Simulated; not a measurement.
The structure in question:

```cif
data_structure
_symmetry_space_group_name_H-M 'P 1'
_symmetry_Int_Tables_number 1
_cell_length_a 3.9153
_cell_length_b 3.9153
_cell_length_c 19.8211
_cell_angle_alpha 90.030
_cell_angle_beta 89.970
_cell_angle_gamma 120.238
_cell_volume 262.51
loop_
_atom_site_label
_atom_site_type_symbol
_atom_site_fract_x
_atom_site_fract_y
_atom_site_fract_z
_atom_site_occupancy
S1 S 0.66614 0.33386 0.07419 1
Na1 Na 0.33333 0.66667 0.16667 1
Tm1 Tm 0.00000 0.00000 0.00000 1
S2 S 0.33281 0.66719 0.40752 1
Na2 Na 0.00000 0.00000 0.50000 1
S3 S 0.00052 0.99948 0.25915 1
S4 S 0.99948 0.00052 0.74085 1
Tm2 Tm 0.66667 0.33333 0.33333 1
Na3 Na 0.66667 0.33333 0.83333 1
S5 S 0.66719 0.33281 0.59248 1
Tm3 Tm 0.33333 0.66667 0.66667 1
S6 S 0.33386 0.66614 0.92581 1
```

Interpret the file: composition, symmetry and coordination.

The material is NaTmS2. Strictly the space group is C2/m (No. 12, within 0.01 Å). It is a distorted form of a rhombohedral (trigonal R) structure, space group R-3m (No. 166) within 0.25 Å: α-NaFeO₂ type. The cell has 12 atoms, namely 3 Na, 3 Tm, 6 S. Each S atom is coordinated by three Na and three Tm in a distorted octahedral arrangement (2.91 Å to Na, 2.69 to 2.70 Å to Tm). Each Na atom is coordinated by six S in a distorted octahedral arrangement at 2.91 Å. Around each Tm lie six S in an octahedral arrangement at 2.69 to 2.70 Å. With all bonds counted the structure is a three-dimensional framework. Leaving out the bonds to Na, what remains is TmS2 layers parallel to (001).

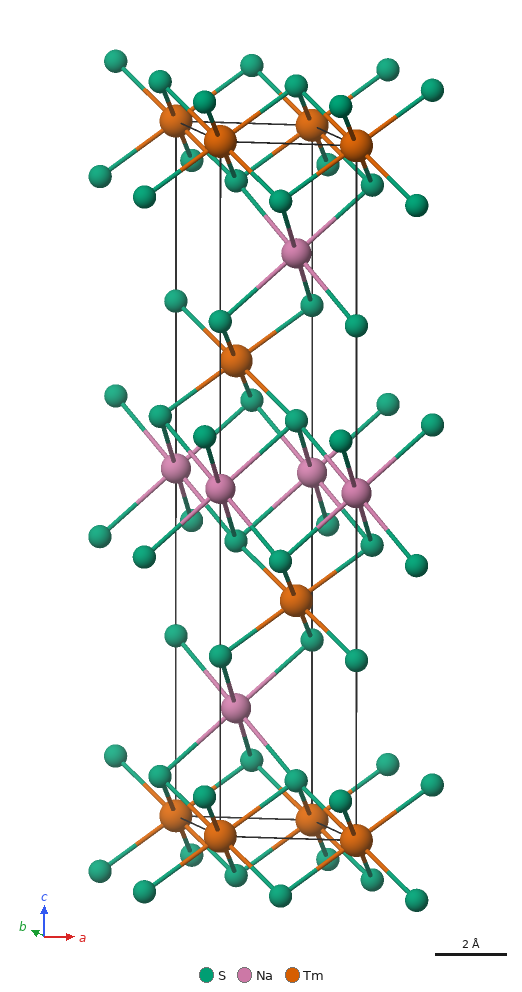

The image is a ball-and-stick drawing of a crystal, viewed slightly off an axis. One drawn cell (a repeat of the simulation cell) is framed, with atoms on its boundary repeated. Some neighbours outside the box are added. Colours: sodium pink, thulium orange, sulfur teal.

The structure was taken from a structure type known for this compound. Earlier steps of the study, as a rule a relaxation of our own, may have changed the cell and positions, so they can lie some per cent off the listed ones. It was run through an electronic-structure code as a DFT input.

Run time: the PBEsol+U single point behind this (4 atoms in its input) took 1.8 min (wall time) on 4 threads of Arm Neoverse V1, with a peak memory of 1.6 GiB. Command: `dft run input.yaml --threads 4 --pin off --max-ram 9216MiB --backend cpu --events-out ev --progress --plain --runs-dir out`. The host was shared, and the program was a development build.
